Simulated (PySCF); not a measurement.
**NMR shielding calculation, with input and output: C4H3NO2S**

System: C4H3NO2S.
Method: GIAO PBE0/cc-pVTZ NMR shielding, non-relativistic, gas phase (PySCF 2.14.0).

The geometry comes from this level: PBE0-D3(BJ)/def2-SVP. Figures and captions count atoms from 1; the log counts them from 0 in places.

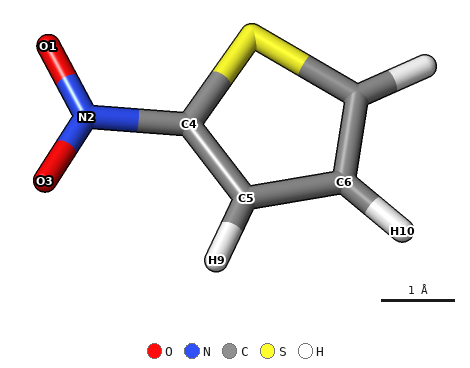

**Figure 1.** The structure as given in the input (stick view, seen at a tilt; atoms are numbered from 1 in the order of the input). Bond lengths as drawn: C–C 1.37 to 1.42 Å, C–H 1.09 Å, C–N 1.44 Å, C–S 1.71 to 1.72 Å and N–O 1.21 Å.

Input
```
{"job": {"kind": "nmr", "xc": "PBE0", "basis": "cc-pVTZ", "pop": true}, "charge": 0, "multiplicity": 1}
O      2.430500     1.472700    -0.798050
N      2.008951     0.348766    -0.613439
O      2.636455    -0.678257    -0.746519
C      0.637608     0.233759    -0.202979
C     -0.035664    -0.927925     0.078101
C     -1.375120    -0.658876     0.449459
C     -1.662094     0.686563     0.431699
S     -0.322376     1.649391    -0.025158
H      0.435922    -1.907731     0.013260
H     -2.102885    -1.424631     0.718947
H     -2.611415     1.165703     0.670347
```

The first line tells a small driver script what to run in PySCF; the rest is the geometry in Å.

Launch command:
```bash
OMP_NUM_THREADS=1 python <driver script> task.json out
```

The program's output
```
coarse grid: 11064 points
cycle   1  E = -756.8868592806  dE =  1.961e+00  |g| = 1.171e+00  |ddm| = 6.917e+00
cycle   2  E = -756.2962430410  dE =  5.906e-01  |g| = 2.249e+00  |ddm| = 3.412e+00
cycle   3  E = -757.1235935015  dE = -8.274e-01  |g| = 1.656e-01  |ddm| = 2.277e+00
cycle   4  E = -757.1234400137  dE =  1.535e-04  |g| = 1.690e-01  |ddm| = 4.227e-01
cycle   5  E = -757.1298011629  dE = -6.361e-03  |g| = 4.802e-02  |ddm| = 2.247e-01
cycle   6  E = -757.1301992582  dE = -3.981e-04  |g| = 1.597e-02  |ddm| = 6.555e-02
cycle   7  E = -757.1302464458  dE = -4.719e-05  |g| = 4.577e-03  |ddm| = 2.257e-02
cycle   8  E = -757.1302513203  dE = -4.874e-06  |g| = 1.409e-03  |ddm| = 7.257e-03
final grid: 106104 points
cycle   9  E = -757.1226704595  dE = -2.836e-05  |g| = 1.581e-02  |ddm| = 9.402e-02
cycle  10  E = -757.1225622591  dE =  1.082e-04  |g| = 2.767e-02  |ddm| = 5.128e-02
cycle  11  E = -757.1227192481  dE = -1.570e-04  |g| = 1.453e-03  |ddm| = 3.341e-02
cycle  12  E = -757.1227195290  dE = -2.809e-07  |g| = 9.093e-04  |ddm| = 2.506e-03
cycle  13  E = -757.1227196849  dE = -1.559e-07  |g| = 3.008e-04  |ddm| = 1.222e-03
cycle  14  E = -757.1227196997  dE = -1.484e-08  |g| = 9.479e-05  |ddm| = 4.100e-04
cycle  15  E = -757.1227197016  dE = -1.855e-09  |g| = 3.525e-05  |ddm| = 1.383e-04
cycle  16  E = -757.1227197019  dE = -2.888e-10  |g| = 1.024e-05  |ddm| = 5.471e-05
```

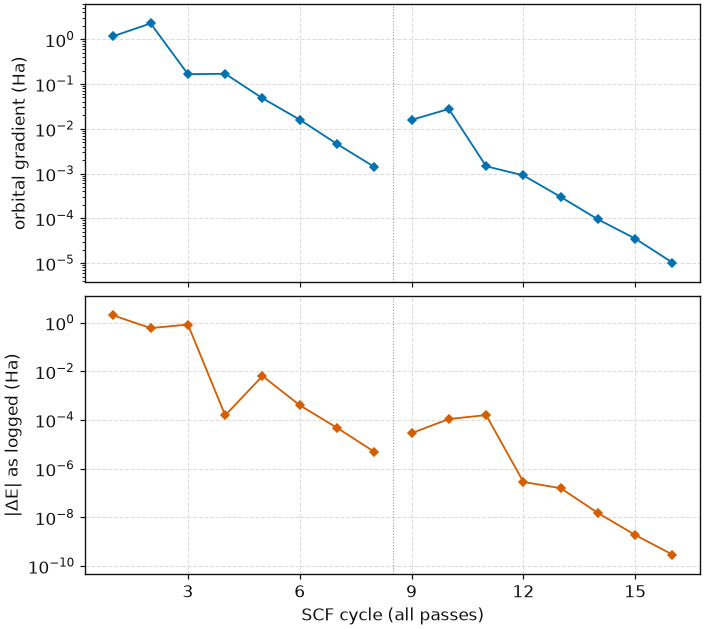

**Figure 2.** Convergence of the self-consistent field: orbital gradient and size of the energy change against the SCF cycle. The dotted line marks the change from a coarse to the final integration grid. The first 8 cycles use a coarse grid, the final grid takes over at cycle 9, and the field converges after 16 cycles in all.

```
converged SCF energy = -757.1227197019

GIAO shielding tensors (ppm)
atom      isotropic    diamagn.    paramagn.     s11        s22        s33       span
  0 O     -267.728     400.139    -667.866   -569.223   -379.092    145.132    714.355
  1 N     -115.445     303.391    -418.836   -257.748   -147.197     58.611    316.360
  2 O     -256.933     401.081    -658.014   -573.880   -383.214    186.296    760.176
  3 C       25.796     255.039    -229.243    -24.261     34.682     66.968     91.229
  4 C       55.328     256.045    -200.717    -16.737     22.112    160.609    177.346
  5 C       57.358     255.679    -198.322    -21.864     40.965    152.972    174.836
  6 C       48.232     254.803    -206.571    -46.891     44.902    146.685    193.576
  7 S      303.653    1057.966    -754.314    176.094    281.822    453.042    276.948
  8 H       23.291      30.895      -7.604     20.910     23.623     25.341      4.431
  9 H       24.245      30.006      -5.761     21.356     24.294     27.084      5.727
 10 H       23.813      29.243      -5.430     21.120     24.072     26.247      5.127
```

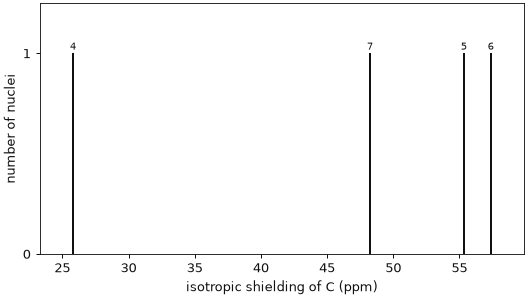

**Figure 3.** Isotropic shieldings of the carbon nuclei in this fixed geometry, labelled by atom number; shielding grows to the right, so chemical shift grows to the left. The least shielded is C4 (25.8 ppm), the most shielded C6 (57.4 ppm).

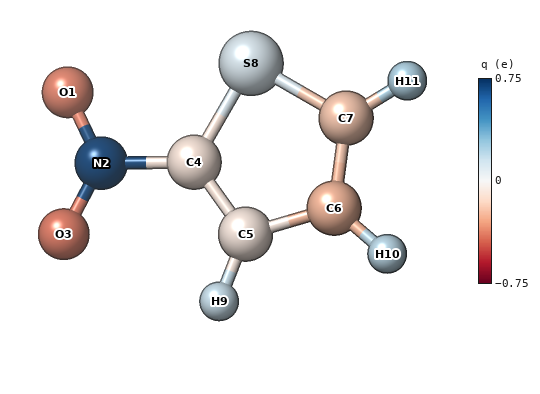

**Figure 4.** ESP-fitted charges, as the colour of each atom (ball-and-stick view, seen at a tilt; atoms are numbered from 1 in the order of the input). By element: O −0.41 to −0.39, N +0.71, C −0.24 to −0.07, S +0.10 and H +0.16 to +0.22 e.

Results in brief

| quantity | value |
| --- | --- |
| outcome | converged |
| total energy | −757.122720 hartree |
| HOMO | −7.80 eV |
| LUMO | −2.58 eV |
| dipole moment | 4.70 D |
| isotropic shielding, O | −267.7 to −256.9 ppm |
| isotropic shielding, N | −115.4 ppm |
| isotropic shielding, C | 25.8 to 57.4 ppm |
| isotropic shielding, S | 303.7 ppm |
| isotropic shielding, H | 23.3 to 24.2 ppm |
| hardware | 1 CPU thread, shared host |
| wall time | 43 s |
| peak memory | 1.2 GiB |

Hardware: one thread of Arm Neoverse V1. The machine was shared with other jobs.
